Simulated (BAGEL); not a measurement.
**C3H6N (SMILES NC1[CH]C1) at ROHF/6-31G(d) (density fitting with qzvpp-jkfit, spherical functions)**

What is the vertical doublet–quartet gap of C3H6N at ROHF/6-31G* (density fitting with qzvpp-jkfit, spherical functions)? 

Program for the calculation: BAGEL 1.2.2.

2 further runs of the same task are left out: 2 set aside as unsound or not needed.

**1. The structure to begin with**

C3H6N: 10 atoms, total charge 0, spin state doublet. SMILES: `NC1[CH]C1`. The coordinates come from a GFN2-xTB relaxation. This is one conformer, not always the lowest.

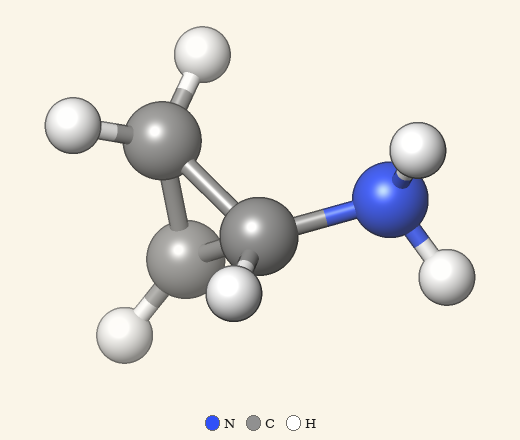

The structure, seen from a chosen angle (nitrogen blue, carbon grey, hydrogen white).

**2. A single-point energy at ROHF/6-31G(d) (density fitting with qzvpp-jkfit, spherical functions)**

Contents of input.json:

```json
{ "bagel": [

{
  "title": "molecule",
  "basis": "6-31gs.json",
  "df_basis": "qzvpp-jkfit",
  "angstrom": true,
  "geometry": [
    { "atom": "N", "xyz": [      -1.234120,       0.810700,      -0.231340 ] },
    { "atom": "C", "xyz": [      -0.022900,       0.057900,      -0.424340 ] },
    { "atom": "C", "xyz": [       0.117410,      -1.254680,       0.209450 ] },
    { "atom": "C", "xyz": [       0.849330,      -0.140860,       0.804620 ] },
    { "atom": "H", "xyz": [      -1.942140,       0.530120,      -0.901830 ] },
    { "atom": "H", "xyz": [      -1.063880,       1.804310,      -0.345860 ] },
    { "atom": "H", "xyz": [       0.475980,       0.198320,      -1.394230 ] },
    { "atom": "H", "xyz": [       0.434030,      -2.202280,      -0.168210 ] },
    { "atom": "H", "xyz": [       0.454850,       0.287800,       1.715930 ] },
    { "atom": "H", "xyz": [       1.931440,      -0.091330,       0.735800 ] }
  ]
},

{
  "title": "rohf",
  "nopen": 1
},

{
  "title": "print",
  "file": "orbitals.molden",
  "orbitals": true
}

]}
```

The basis set 6-31G* is read from a file made from the Basis Set Exchange's data (not shown).

Command:

```sh
BAGEL_NUM_THREADS=1 BAGEL input.json > input.out
```

Output:

```text
* using 1 threads per process

  ===============================================================
  ===============================================================

  *** Geometry ***

  { "atom" : "N", "xyz" : [     -2.332149,      1.532001,     -0.437169 ] },
  { "atom" : "C", "xyz" : [     -0.043275,      0.109415,     -0.801886 ] },
  { "atom" : "C", "xyz" : [      0.221873,     -2.371002,      0.395803 ] },
  { "atom" : "C", "xyz" : [      1.605001,     -0.266187,      1.520511 ] },
  { "atom" : "H", "xyz" : [     -3.670113,      1.001782,     -1.704212 ] },
  { "atom" : "H", "xyz" : [     -2.010442,      3.409652,     -0.653581 ] },
  { "atom" : "H", "xyz" : [      0.899472,      0.374770,     -2.634713 ] },
  { "atom" : "H", "xyz" : [      0.820198,     -4.161706,     -0.317871 ] },
  { "atom" : "H", "xyz" : [      0.859542,      0.543863,      3.242638 ] },
  { "atom" : "H", "xyz" : [      3.649893,     -0.172589,      1.390460 ] },

  Number of auxiliary basis functions:      410

  Since a DF basis is specified, we compute 2- and 3-index integrals:
    o Being stored without compression. Storage requirement is 0.015 GB

  Number of basis functions:       68
  Number of electrons      :       31

    * METHOD: MOLECULE                             0.15

  *** Open-shell HF ***

  === Nuclear Repulsion ===
   117.3734021449

      * DIIS with orbital gradients will be used.

  === ROHF iteration (6-31gs.json) ===
      0       -171.25925025          0.04190576           0.07
      1       -171.39481414          0.01937540           0.07
      2       -171.42158841          0.01031772           0.07
      3       -171.43070931          0.00169107           0.07
      4       -171.43136746          0.00059090           0.07
      5       -171.43155647          0.00026270           0.07
      6       -171.43159097          0.00006451           0.07
      7       -171.43162427          0.00003137           0.07
      8       -171.43162861          0.00001363           0.07
      9       -171.43162951          0.00000630           0.07
     10       -171.43162981          0.00000267           0.07
     11       -171.43162972          0.00000102           0.07
     12       -171.43162966          0.00000039           0.07
     13       -171.43162965          0.00000016           0.07
     14       -171.43162965          0.00000007           0.07
     15       -171.43162965          0.00000004           0.07
     16       -171.43162965          0.00000002           0.07
     17       -171.43162966          0.00000001           0.07
     18       -171.43162966          0.00000001           0.07
    * SCF iteration converged.

    * S^2 (ROHF) is 0.7500

    * Permanent dipole moment:
           (   -0.265921,    -0.194277,     0.613297) a.u.

    * METHOD: ROHF                                 1.40

    * METHOD: PRINT                                0.01

  ===============================================================
```

Run time: 1.7 s. Hardware: 1 thread of Arm Neoverse V2, shared host; peak memory 0.082 GiB.

**3. The quartet, same level**

Contents of calc.json:

```json
{ "bagel": [

{
  "title": "molecule",
  "basis": "6-31gs.json",
  "df_basis": "qzvpp-jkfit",
  "angstrom": "true",
  "geometry": [
    { "atom": "N", "xyz": [   -1.234120,    0.810700,   -0.231340 ] },
    { "atom": "C", "xyz": [   -0.022900,    0.057900,   -0.424340 ] },
    { "atom": "C", "xyz": [    0.117410,   -1.254680,    0.209450 ] },
    { "atom": "C", "xyz": [    0.849330,   -0.140860,    0.804620 ] },
    { "atom": "H", "xyz": [   -1.942140,    0.530120,   -0.901830 ] },
    { "atom": "H", "xyz": [   -1.063880,    1.804310,   -0.345860 ] },
    { "atom": "H", "xyz": [    0.475980,    0.198320,   -1.394230 ] },
    { "atom": "H", "xyz": [    0.434030,   -2.202280,   -0.168210 ] },
    { "atom": "H", "xyz": [    0.454850,    0.287800,    1.715930 ] },
    { "atom": "H", "xyz": [    1.931440,   -0.091330,    0.735800 ] }
  ]
},
{ "title": "rohf", "nopen": 3 },
{ "title": "print", "file": "orbitals.molden", "orbitals": "true" }

]}
```

The basis set 6-31G* is read from a file made from the Basis Set Exchange's data (not shown).

Command:

```sh
BAGEL_NUM_THREADS=1 BAGEL calc.json > calc.out
```

Output:

```text
* using 1 threads per process

  ===============================================================
  ===============================================================

  *** Geometry ***

  { "atom" : "N", "xyz" : [     -2.332149,      1.532001,     -0.437169 ] },
  { "atom" : "C", "xyz" : [     -0.043275,      0.109415,     -0.801886 ] },
  { "atom" : "C", "xyz" : [      0.221873,     -2.371002,      0.395803 ] },
  { "atom" : "C", "xyz" : [      1.605001,     -0.266187,      1.520511 ] },
  { "atom" : "H", "xyz" : [     -3.670113,      1.001782,     -1.704212 ] },
  { "atom" : "H", "xyz" : [     -2.010442,      3.409652,     -0.653581 ] },
  { "atom" : "H", "xyz" : [      0.899472,      0.374770,     -2.634713 ] },
  { "atom" : "H", "xyz" : [      0.820198,     -4.161706,     -0.317871 ] },
  { "atom" : "H", "xyz" : [      0.859542,      0.543863,      3.242638 ] },
  { "atom" : "H", "xyz" : [      3.649893,     -0.172589,      1.390460 ] },

  Number of auxiliary basis functions:      410

  Since a DF basis is specified, we compute 2- and 3-index integrals:
    o Being stored without compression. Storage requirement is 0.015 GB

  Number of basis functions:       68
  Number of electrons      :       31

    * METHOD: MOLECULE                             0.15

  *** Open-shell HF ***

  === Nuclear Repulsion ===
   117.3734021449

      * DIIS with orbital gradients will be used.

  === ROHF iteration (6-31gs.json) ===
      0       -170.90241943          0.03771639           0.07
      1       -171.02958760          0.02955997           0.07
      2       -171.09024962          0.01967375           0.07
      3       -171.14354822          0.00583656           0.07
      4       -171.16047982          0.00275472           0.07
      5       -171.16575383          0.00123045           0.07
      6       -171.16663785          0.00036741           0.07
      7       -171.16673398          0.00016718           0.07
      8       -171.16677818          0.00009738           0.07
      9       -171.16678779          0.00004818           0.07
     10       -171.16678900          0.00002820           0.07
     11       -171.16679020          0.00002229           0.07
     12       -171.16679164          0.00001877           0.07
     13       -171.16679294          0.00001554           0.07
     14       -171.16679452          0.00001047           0.07
     15       -171.16679521          0.00000614           0.07
     16       -171.16679521          0.00000257           0.07
     17       -171.16679506          0.00000110           0.07
     18       -171.16679503          0.00000063           0.07
     19       -171.16679504          0.00000031           0.07
     20       -171.16679504          0.00000017           0.07
     21       -171.16679504          0.00000014           0.07
     22       -171.16679504          0.00000012           0.07
     23       -171.16679504          0.00000010           0.07
     24       -171.16679504          0.00000007           0.07
     25       -171.16679504          0.00000005           0.07
     26       -171.16679504          0.00000002           0.07
     27       -171.16679504          0.00000001           0.07
     28       -171.16679504          0.00000001           0.07
    * SCF iteration converged.

    * S^2 (ROHF) is 3.7500

    * Permanent dipole moment:
           (   -0.941658,     0.733039,    -0.219960) a.u.

    * METHOD: ROHF                                 2.10

    * METHOD: PRINT                                0.01

  ===============================================================
```

Run time: 2.4 s. Hardware: 1 thread of Arm Neoverse V2, shared host; peak memory 0.082 GiB.

**4. What came out**

Level: ROHF/6-31G* (density fitting with qzvpp-jkfit, spherical functions).

| quantity | value |
| --- | --- |
| doublet: total energy | -171.43163 Eh |
| doublet: dipole moment | 1.77 D |
| doublet: ⟨S²⟩ | 0.750 |
| quartet: total energy | -171.16680 Eh |
| quartet: dipole moment | 3.08 D |
| quartet: ⟨S²⟩ | 3.750 |
| vertical energy of the quartet above the doublet | 7.207 eV |

In words: At this shape the quartet lies 7.21 eV (166 kcal/mol) above the doublet.
